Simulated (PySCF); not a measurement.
# CS2: the cost of one run

Method: levels as typed in each script, gas phase, geometry from GFN2-xTB; program: PySCF 2.14.0.

## (1) Starting geometry

SMILES `S=C=S`, 3 atoms, charge 0, spin multiplicity 1.

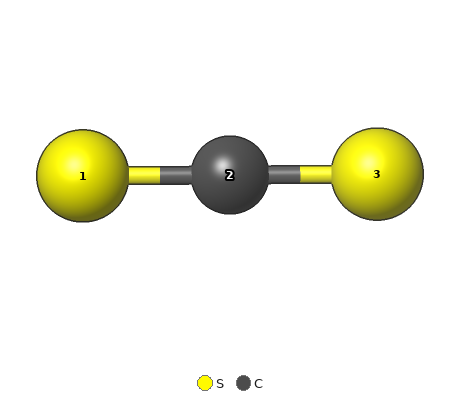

The structure; sulfur yellow, carbon dark grey; atoms are numbered from 1 in the order of the file.

Coordinates:

```xyz
3
CS2
S    -1.5501    0.0000    0.0000
C     0.0000    0.0000    0.0000
S     1.5501    0.0000    0.0000
```

## (2) Removing and adding an electron (PBE/def2-svpd)

input.py

```python
import numpy as np
from pyscf import gto, scf, dft
from pyscf.scf import atom_ks, atom_hf
from scipy.linalg import block_diag

def solve(mol, dm0=None, hcore=None):
    mf = (dft.UKS if mol.spin else dft.RKS)(mol, xc='pbe')
    mf.grids.level = 3
    mf = mf.density_fit(auxbasis='def2-universal-jkfit')
    mf.conv_tol, mf.max_cycle = 1e-8, 80
    if hcore is not None:
        mf.get_hcore = lambda *args: hcore
    mf.kernel(dm0)
    if not mf.converged:
        mf = mf.newton().run(mf.mo_coeff, mf.mo_occ, max_cycle=30)
    assert mf.converged, 'SCF not converged'
    return mf

mol = gto.M(atom='''
S     -1.55011     0.00000     0.00000
C      0.00000    -0.00001     0.00000
S      1.55011     0.00000     0.00000
''', basis='def2-svpd', charge=0, spin=0, verbose=4)
mf = solve(mol)
out = dict(e0=mf.e_tot, dm0=mf.make_rdm1(), c=mf.mo_coeff, occ=mf.mo_occ, eps=mf.mo_energy)
for name, dq, spin in [('cation', 1, 1), ('anion', -1, 1)]:
    ion = mol.copy().set(charge=mol.charge + dq, spin=spin).build()
    mi = solve(ion)
    if spin and dq > 0 and mol.nao < 130:
        c, _, stable, _ = mi.stability(return_status=True)
        if not stable:
            mi = solve(ion, mi.make_rdm1(c, mi.mo_occ))
    print(name, 'vertical energy change / eV', (mi.e_tot - mf.e_tot) * 27.211386)
    out.update({'e_' + name: mi.e_tot, 'dm_' + name: mi.make_rdm1(), 's2_' + name: mi.spin_square()[0], 'eps_' + name: mi.mo_energy, 'occ_' + name: mi.mo_occ})
# spherically averaged free atoms, for the promolecule
atm = atom_ks.get_atm_nrks(mol, xc='pbe')
pro = block_diag(*[(atm[a[0]][2] * atm[a[0]][3]) @ atm[a[0]][2].T for a in mol._atom])
np.savez('result.npz', pro=pro, **out)
```

Started as:

```console
$ OMP_NUM_THREADS=1 python input.py
```

**Question.** How long does this run take on 1 thread of Intel Xeon Platinum 8259CL at 2.50GHz (Skylake/Cascade Lake), shared host, and how much memory does it need?

About 37 s, with a peak of 0.32 GiB.
